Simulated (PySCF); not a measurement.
## Electronic structure of C$_{2}$H$_{8}$O$_{3}$SSi$_{2}$ in real space

```tsv
atom	x (Å)	y (Å)	z (Å)
O	-2.6061	1.0131	-0.6094
C	-2.3089	-0.0911	-0.2027
O	-3.1695	-0.8324	0.5055
C	-0.9738	-0.7006	-0.3358
Si	0.1723	0.4585	0.7026
O	-0.1051	1.9647	0.1812
Si	2.3939	0.2002	0.2003
S	3.0969	-1.5466	1.2560
H	-4.0126	-0.3651	0.6138
H	-0.9844	-1.7304	0.0037
H	-0.6545	-0.6544	-1.3746
H	-0.2608	0.2966	2.0988
H	-0.9785	2.1724	-0.1701
H	2.7560	-0.0362	-1.2041
H	3.2575	1.2849	0.6684
H	4.3701	-1.4245	0.9224
```

Geometry: GFN2-xTB.

These are results of PySCF, PBE0/pcSseg-1, SCF density, gas phase, non-relativistic, not measurements.

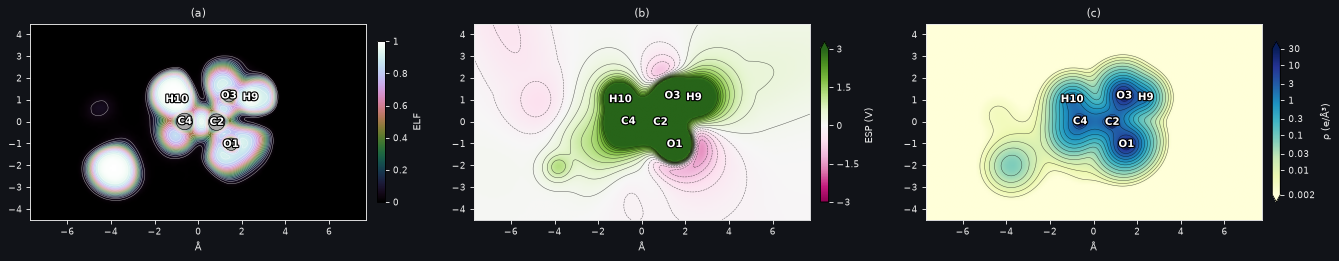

Figure 1. (a) ELF; (b) electrostatic potential; (c) electron density on the plane of atoms C2, O3 and H9. Grey discs cover the atomic cores in the ELF map.

### What does the map show?

The section cuts through O, C and H sites.
C–O (1.21 Å): the density is about 3.3 e/Å³ at the midpoint; the ELF peaks at about 0.85 between the atoms; a multiple bond.
C–C (1.47 Å): the density is about 1.8 e/Å³ at the midpoint; the ELF peaks at about 0.95 between the atoms, as expected for localised, covalent bonding.
O–H (0.97 Å): the density is about 3.7 e/Å³ at the midpoint; the ELF climbs to about 1 towards the hydrogen, as it does in any bond to H: a covalent bond by its length.
The ELF also peaks beside O1 and O3, away from the bonds: lone-pair regions.
In this plane, outside the dense part of the molecule, the potential is most negative (−1.5 V) near O1.

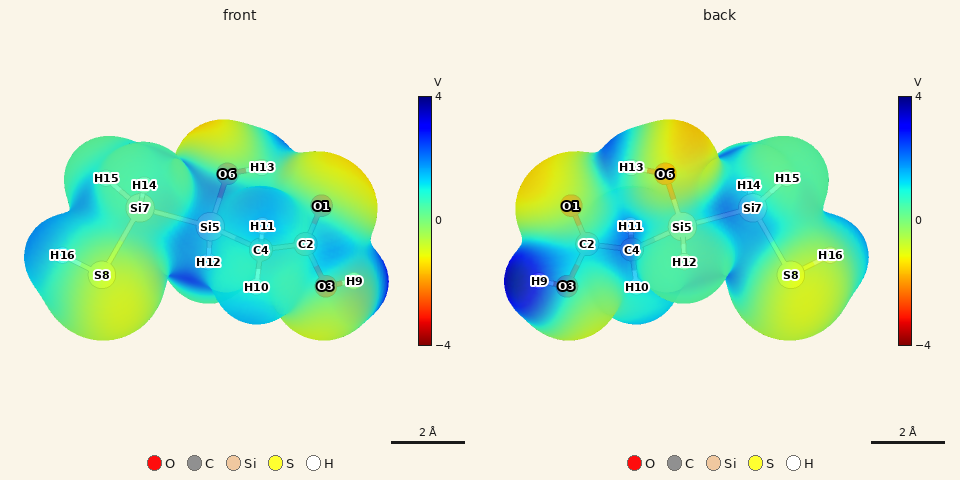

Figure 2. The molecular electrostatic potential painted on the density surface at 0.004 e/bohr³, seen from the front and from behind; red is negative and blue positive.

### Describe the electrostatic potential map.

The most negative region (about −1.5 V) lies over O6, the most positive (about +3.5 V) over H9. O6 is a likely acceptor of a hydrogen bond.

### How polar is the molecule by this calculation?

Its dipole moment is 1.32 D.

Timing: the PBE0/pcSseg-1 NMR shielding run behind this (16 atoms in its input) took 77 s on one thread of Arm Neoverse N1, with a peak memory of 0.88 GiB. The host was shared, so the time is rough.
